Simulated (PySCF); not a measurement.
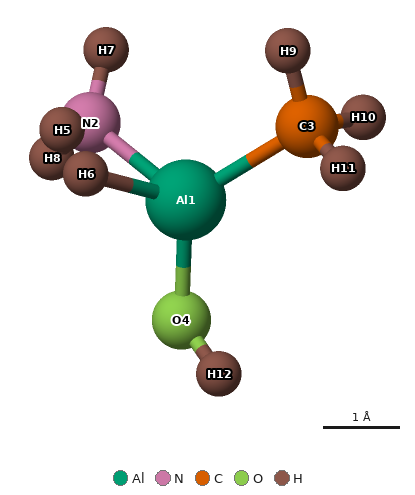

The input geometry (ball-and-stick view, seen at a tilt; atoms are numbered from 1 in the order of the input). Sticks mark near contacts. Bond lengths as drawn: Al–C 1.95 Å, Al–H 1.70 Å, Al–N 1.97 Å, Al–O 1.71 Å, C–H 1.08 to 1.11 Å, H–N 1.00 to 1.04 Å and H–O 0.96 Å.

**Run report: CH8AlNO, geometry relaxation**

The run: geometry relaxation of CH8AlNO. Method and program: RKS PBE0-D4/def2-TZVP, density fitting (PySCF 2.14.0).

The geometry is a transition state displaced along its imaginary mode. The reaction was set up to form Al1–H6 and N2–H5 and to break Al1–N2 and H5–H6 (atoms counted from 1 in the order of the input); sticks are drawn by distance alone.

### The input
```python
import json, numpy as np
from pyscf import gto, scf, dft, mp, cc
EV, BOHR = 27.211386245988, 0.529177210903
mol = gto.M(atom="""
Al -0.218363 0.265838 -0.335292
N 1.439391 0.726267 0.614805
C -1.044780 -1.411836 0.209602
O 0.062722 0.782114 -1.945493
H 0.693591 1.312278 0.944627
H -0.629646 1.548230 0.707919
H 1.868495 0.084136 1.308121
H 2.203271 1.177285 0.116747
H -1.108424 -1.483215 1.311463
H -0.551599 -2.303855 -0.162173
H -2.071654 -1.420485 -0.170371
H -0.642905 0.723344 -2.599955
""", basis="def2-tzvp", charge=0, spin=0, max_memory=8670, verbose=0)
def mean_field(mol, dm=None):
    mf = dft.RKS(mol, xc="pbe0").density_fit()
    mf.conv_tol = 1e-9; mf.grids.level = 4
    mf.kernel(dm0=dm)
    if not mf.converged: mf = mf.newton().run(mf.mo_coeff, mf.mo_occ)
    assert mf.converged
    return mf
def d4(mol):
    from pyscf.dispersion.dftd4 import DFTD4Dispersion
    real = gto.M(atom=[(mol.atom_pure_symbol(i), mol.atom_coord(i)) for i in range(12)], unit='B', charge=mol.charge, spin=None, basis='def2-svp', verbose=0)
    r = DFTD4Dispersion(real, xc="pbe0", atm=True).get_dispersion(grad=True); return r["energy"], r["gradient"]
def energy_and_gradient(mol, dm=None):
    mf = mean_field(mol, dm); e, g = d4(mol)
    return mf, (mf.e_tot + e) * EV, (mf.nuc_grad_method().kernel()[:12] + g) * EV / BOHR
out = {}
# rational-function steps on a BFGS-updated Hessian; the first Hessian (eV/A^2) comes from GFN2-xTB
H = np.load("h0.npy"); x = mol.atom_coords(unit="A").ravel(); dm = old = None; trust = 0.2; steps = []
for it in range(90):
    mol.set_geom_(x.reshape(-1, 3), unit="A"); mf, e, g = energy_and_gradient(mol, dm); g = g.ravel(); dm = mf.make_rdm1()
    print(f"relax step {it + 1}: E = {e:.6f} eV, largest force component {abs(g).max():.4f} eV/A", flush=True); steps.append([e, x.reshape(-1, 3).tolist(), (-g).reshape(-1, 3).tolist()])
    if abs(g).max() < 0.008: out['converged'] = True; break
    if old is not None:
        s, z = x - old[0], g - old[1]
        if s @ z > 1e-8: H = H + np.outer(z, z) / (s @ z) - np.outer(H @ s, H @ s) / (s @ H @ s)
        trust = max(0.03, trust / 2) if e > old[2] + 1e-4 else min(0.35, trust * 1.3)
    w, V = np.linalg.eigh(H); w = np.maximum(abs(w), 0.08); f = V.T @ g; M = np.diag(np.append(w, 0.0)); M[-1, :-1] = M[:-1, -1] = f
    dx = V @ (-f / (w - np.linalg.eigvalsh(M)[0])); big = np.linalg.norm(dx.reshape(-1, 3), axis=1).max(); dx *= min(1, trust / big)
    old = (x, g, e); x = x + dx
out.update(energy=e, forces=steps[-1][2], positions=steps[-1][1], steps=steps)
out['s2'] = mf.spin_square()[0]; out['nelec'] = mol.nelec
print(f"Total energy {out['energy']:.6f} eV, <S^2> {out['s2']:.4f}")
json.dump(out, open("out.json", "w"), default=float)
```

Command:
```bash
OMP_NUM_THREADS=4 python run.py
```

### What the program printed
```
relax step 1: E = -11297.005545 eV, largest force component 3.1314 eV/A
relax step 2: E = -11297.372868 eV, largest force component 1.2770 eV/A
relax step 3: E = -11297.634047 eV, largest force component 2.0064 eV/A
relax step 4: E = -11297.719213 eV, largest force component 0.9745 eV/A
relax step 5: E = -11297.622078 eV, largest force component 1.7002 eV/A
relax step 6: E = -11297.825037 eV, largest force component 1.1595 eV/A
relax step 7: E = -11297.719609 eV, largest force component 2.2246 eV/A
relax step 8: E = -11297.865112 eV, largest force component 0.4685 eV/A
relax step 9: E = -11297.844791 eV, largest force component 0.8578 eV/A
relax step 10: E = -11297.882075 eV, largest force component 0.8664 eV/A
relax step 11: E = -11297.830589 eV, largest force component 1.6775 eV/A
relax step 12: E = -11297.872287 eV, largest force component 0.7555 eV/A
relax step 13: E = -11297.894307 eV, largest force component 0.7029 eV/A
relax step 14: E = -11297.893752 eV, largest force component 0.8327 eV/A
relax step 15: E = -11297.901744 eV, largest force component 0.4670 eV/A
relax step 16: E = -11297.904755 eV, largest force component 0.4665 eV/A
relax step 17: E = -11297.904356 eV, largest force component 0.3779 eV/A
relax step 18: E = -11297.908402 eV, largest force component 0.2213 eV/A
relax step 19: E = -11297.909324 eV, largest force component 0.1622 eV/A
relax step 20: E = -11297.909895 eV, largest force component 0.1238 eV/A
relax step 21: E = -11297.910743 eV, largest force component 0.1164 eV/A
relax step 22: E = -11297.911264 eV, largest force component 0.0419 eV/A
relax step 23: E = -11297.911542 eV, largest force component 0.0640 eV/A
relax step 24: E = -11297.911807 eV, largest force component 0.0459 eV/A
relax step 25: E = -11297.912040 eV, largest force component 0.0287 eV/A
relax step 26: E = -11297.912259 eV, largest force component 0.0326 eV/A
relax step 27: E = -11297.912447 eV, largest force component 0.0133 eV/A
relax step 28: E = -11297.912543 eV, largest force component 0.0164 eV/A
relax step 29: E = -11297.912606 eV, largest force component 0.0124 eV/A
relax step 30: E = -11297.912625 eV, largest force component 0.0144 eV/A
relax step 31: E = -11297.912643 eV, largest force component 0.0068 eV/A
```

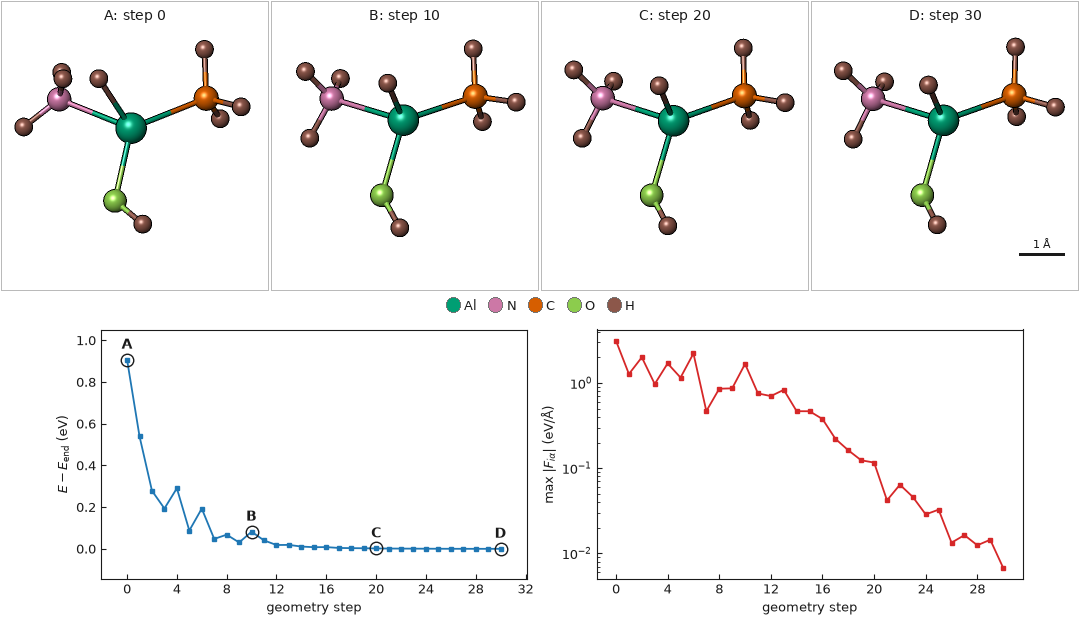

Frames of the relaxation (ball-and-stick view, seen at a tilt) above the curves, on which the letters mark them (the first geometry is step 0 here and step 1 in the log).

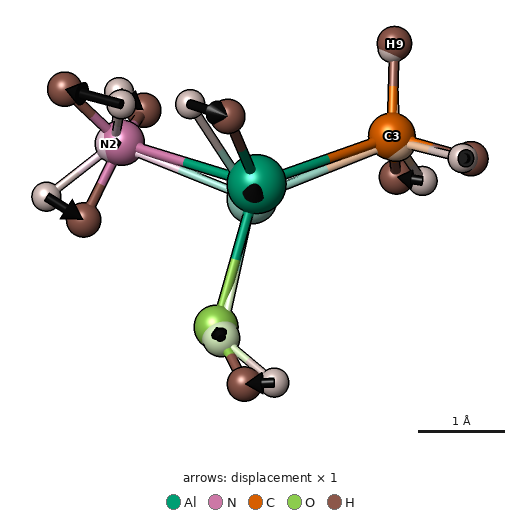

Start (faint) and end (solid) with the displacements as black arrows, at true length (ball-and-stick view, seen at a tilt). The two geometries are laid on each other by the best rigid fit. After 30 geometry steps the energy has fallen by 0.907 eV. Largest force component: 3.1 eV/Å at the start, 0.0068 eV/Å at the end. The largest move after the best rigid fit is that of H5, 0.81 Å. Largest moves by element: H 0.81 Å, Al 0.36 Å, O 0.19 Å, N 0.09 Å, C 0.08 Å. Among the contacts that change: Al1–H6 1.704 → 1.607 Å, Al1–N2 1.965 → 2.047 Å, Al1–O4 1.714 → 1.741 Å, N2–H7 1.038 → 1.014 Å. Among the angles that change: Al1–N2–H5 70.7° → 113.6°, N2–Al1–H6 74.4° → 102.7°, Al1–N2–H8 120.0° → 102.0°. (Atoms are counted from 1 in the order of the input.)

```
Total energy -11297.912643 eV, <S^2> 0.0000
```

### Trajectory as extended XYZ (Å, eV, eV/Å), 9 of the 31 frames kept, from step=1 to step=31
```
12
Properties=species:S:1:pos:R:3:forces:R:3 step=1 energy=-11297.00554
Al   -0.2184    0.2658   -0.3353   -0.7580   0.3542   0.1334
N     1.4394    0.7263    0.6148    3.1314  -2.5274  -0.2865
C    -1.0448   -1.4118    0.2096   -0.0574   0.1454   0.3132
O     0.0627    0.7821   -1.9455   -0.3318  -0.1651  -0.4205
H     0.6936    1.3123    0.9446   -0.2329   1.6988   1.4209
H    -0.6296    1.5482    0.7079   -1.0828  -0.1438  -0.4714
H     1.8685    0.0841    1.3081   -0.7185   0.6886  -0.5268
H     2.2033    1.1773    0.1167   -0.4364   0.2248   0.0204
H    -1.1084   -1.4832    1.3115    0.0138   0.0213  -0.3771
H    -0.5516   -2.3039   -0.1622    0.1063  -0.2640  -0.0919
H    -2.0717   -1.4205   -0.1704   -0.0455  -0.0836   0.0413
H    -0.6429    0.7233   -2.6000    0.4117   0.0517   0.2445
12
Properties=species:S:1:pos:R:3:forces:R:3 step=5 energy=-11297.62208
Al   -0.4308    0.3851   -0.2596    0.0331  -0.0039   0.2762
N     1.3615    0.8238    0.7151    1.3706  -0.8975   0.2516
C    -1.0156   -1.4432    0.1938    0.1251  -0.1376   0.2230
O     0.1888    0.7247   -1.8370    0.0381  -0.0570  -0.2164
H     1.1024    1.6078    1.3848    1.0229  -1.3020  -1.2766
H    -1.2558    1.5791    0.4086   -0.1417   0.1118   0.0946
H     1.8645    0.0134    1.2048   -1.2988   1.7002  -0.4924
H     2.0511    1.0679   -0.0535   -1.3171   0.3752   1.3012
H    -1.0434   -1.6427    1.2812    0.0809   0.0935  -0.2998
H    -0.4043   -2.2279   -0.2754   -0.0937   0.0950   0.0895
H    -2.0463   -1.5955   -0.1493    0.0361   0.0128  -0.0576
H    -0.3704    0.7086   -2.6139    0.1451   0.0086   0.1076
12
Properties=species:S:1:pos:R:3:forces:R:3 step=9 energy=-11297.84479
Al   -0.4616    0.3753   -0.3095   -0.3624   0.3144   0.1474
N     1.2136    0.8631    0.7549    0.0481   0.2700   0.7247
C    -0.9006   -1.4883    0.1929    0.0299  -0.3411  -0.2196
O     0.2970    0.6870   -1.8458   -0.0887  -0.0798   0.0725
H     1.0097    1.7141    1.3087    0.1735  -0.8578  -0.2356
H    -1.4674    1.5750    0.2343    0.2811  -0.3968  -0.1507
H     1.5901    0.1188    1.3576   -0.3289   0.5676  -0.2029
H     1.9444    1.1194    0.1045    0.0984  -0.0093  -0.3189
H    -0.9364   -1.6609    1.2798    0.0627   0.0723  -0.1483
H    -0.1748   -2.2152   -0.2397   -0.4257   0.3488   0.2352
H    -1.9077   -1.7702   -0.1765    0.4228   0.0895   0.0614
H    -0.2120    0.6811   -2.6551    0.0888   0.0228   0.0338
12
Properties=species:S:1:pos:R:3:forces:R:3 step=12 energy=-11297.87229
Al   -0.4950    0.3836   -0.2836    0.4612  -0.4402  -0.3789
N     1.2239    0.8618    0.7410    0.1355   0.0878  -0.7511
C    -0.9126   -1.4842    0.1948   -0.1582  -0.0924  -0.2336
O     0.3062    0.6945   -1.8063   -0.4604   0.0261  -0.5888
H     1.0177    1.6797    1.2898    0.0785   0.3257   0.2013
H    -1.4625    1.4981    0.2596   -0.2787   0.3171   0.1459
H     1.6115    0.1574    1.3434    0.1191  -0.3015   0.2292
H     1.9207    1.1020    0.0231   -0.4315  -0.0913   0.3345
H    -0.9904   -1.5942    1.2804   -0.0543  -0.0627   0.0933
H    -0.1814   -2.2254   -0.1621   -0.1049   0.1712   0.0405
H    -1.8951   -1.7809   -0.2192    0.3079   0.0766   0.1507
H    -0.1535    0.7119   -2.6604    0.3855  -0.0157   0.7555
12
Properties=species:S:1:pos:R:3:forces:R:3 step=16 energy=-11297.90475
Al   -0.4925    0.3733   -0.2974    0.0782   0.0107  -0.1258
N     1.1937    0.8881    0.7430    0.0008  -0.0203  -0.0415
C    -0.8926   -1.4886    0.1992   -0.0697  -0.0442  -0.0587
O     0.3394    0.6794   -1.8048    0.0493  -0.0242   0.4665
H     1.0295    1.6933    1.3355    0.0338   0.0501   0.0064
H    -1.5335    1.4957    0.2024    0.0297  -0.0148  -0.0229
H     1.6011    0.1535    1.3087    0.0097  -0.0442   0.0110
H     1.8566    1.1447    0.0138   -0.0668  -0.0009   0.0298
H    -1.0011   -1.5989    1.2846   -0.0240  -0.0254   0.0046
H    -0.1431   -2.2159   -0.1357   -0.0243   0.0688   0.0146
H    -1.8529   -1.8010   -0.2374    0.1222   0.0260   0.0681
H    -0.1189    0.6972   -2.6343   -0.1388   0.0190  -0.3536
12
Properties=species:S:1:pos:R:3:forces:R:3 step=20 energy=-11297.90990
Al   -0.5044    0.3774   -0.3045    0.0279   0.0340  -0.0390
N     1.1845    0.8830    0.7328    0.0031   0.1180   0.0477
C    -0.8899   -1.4793    0.2101   -0.0369  -0.0862  -0.0385
O     0.3345    0.6784   -1.8015    0.0260  -0.0161   0.1181
H     1.0499    1.6931    1.3326    0.0364  -0.1165  -0.0788
H    -1.5458    1.5036    0.1698   -0.0116   0.0163   0.0077
H     1.5894    0.1349    1.2835    0.0095   0.0002   0.0137
H     1.8345    1.1325   -0.0108   -0.0463  -0.0140   0.0349
H    -1.0134   -1.5842    1.2950   -0.0219  -0.0124  -0.0176
H    -0.1158   -2.1896   -0.1057   -0.0340   0.0477   0.0166
H    -1.8323   -1.8195   -0.2412    0.0903   0.0190   0.0576
H    -0.1027    0.7184   -2.6458   -0.0423   0.0102  -0.1238
12
Properties=species:S:1:pos:R:3:forces:R:3 step=23 energy=-11297.91154
Al   -0.5130    0.3837   -0.3156    0.0052   0.0024  -0.0042
N     1.1774    0.8839    0.7255   -0.0066  -0.0424  -0.0169
C    -0.8845   -1.4753    0.2097   -0.0027  -0.0433  -0.0107
O     0.3342    0.6709   -1.8090    0.0334  -0.0031   0.0531
H     1.0574    1.6857    1.3326    0.0041   0.0137   0.0223
H    -1.5565    1.5155    0.1432   -0.0020   0.0020   0.0060
H     1.5847    0.1259    1.2619   -0.0035   0.0236  -0.0002
H     1.8164    1.1352   -0.0251    0.0067   0.0005  -0.0030
H    -1.0331   -1.5752    1.2923   -0.0005  -0.0065  -0.0299
H    -0.0856   -2.1684   -0.0830   -0.0458   0.0410   0.0247
H    -1.8060   -1.8414   -0.2594    0.0451   0.0068   0.0216
H    -0.0877    0.7264   -2.6610   -0.0330   0.0049  -0.0640
12
Properties=species:S:1:pos:R:3:forces:R:3 step=27 energy=-11297.91245
Al   -0.5078    0.3879   -0.3295   -0.0015   0.0039   0.0061
N     1.1917    0.8577    0.7120    0.0110   0.0009  -0.0093
C    -0.9021   -1.4631    0.2080   -0.0101  -0.0066   0.0015
O     0.3387    0.6560   -1.8267    0.0083   0.0008   0.0025
H     1.0863    1.6663    1.3137   -0.0013   0.0051   0.0042
H    -1.5293    1.5392    0.1334    0.0023  -0.0042  -0.0057
H     1.5826    0.0978    1.2573   -0.0042  -0.0001  -0.0012
H     1.8409    1.0918   -0.0358   -0.0057  -0.0045   0.0022
H    -1.1125   -1.5431    1.2814   -0.0009  -0.0013  -0.0133
H    -0.0817   -2.1522   -0.0217    0.0007  -0.0009   0.0027
H    -1.7881   -1.8513   -0.3069    0.0105   0.0076   0.0060
H    -0.0849    0.7432   -2.6765   -0.0087  -0.0014   0.0033
12
Properties=species:S:1:pos:R:3:forces:R:3 step=31 energy=-11297.91264
Al   -0.5025    0.3875   -0.3298   -0.0004  -0.0020   0.0016
N     1.1980    0.8482    0.7133    0.0049   0.0027  -0.0051
C    -0.9061   -1.4638    0.1999    0.0002  -0.0018   0.0028
O     0.3461    0.6539   -1.8264   -0.0042   0.0016  -0.0064
H     1.0998    1.6624    1.3090    0.0016  -0.0034  -0.0021
H    -1.5225    1.5408    0.1291    0.0002   0.0003   0.0004
H     1.5780    0.0874    1.2650    0.0001   0.0027   0.0019
H     1.8516    1.0694   -0.0346   -0.0068  -0.0027   0.0056
H    -1.1490   -1.5451    1.2660    0.0010   0.0000  -0.0058
H    -0.0787   -2.1524   -0.0057   -0.0039   0.0025   0.0009
H    -1.7756   -1.8519   -0.3420    0.0031   0.0003   0.0013
H    -0.0857    0.7545   -2.6710    0.0046  -0.0010   0.0042
```

### Summary

| quantity | value |
| --- | --- |
| outcome | converged |
| total energy | −11297.9126 eV |
| largest force (length of the vector) at the end | 0.009 eV/Å |
| hardware | 4 threads of Intel Xeon @ 2.50GHz, 180 GiB of memory available, shared host |
| wall time | 11 min (CPU time 37 min) |
| peak memory | 1.7 GiB |
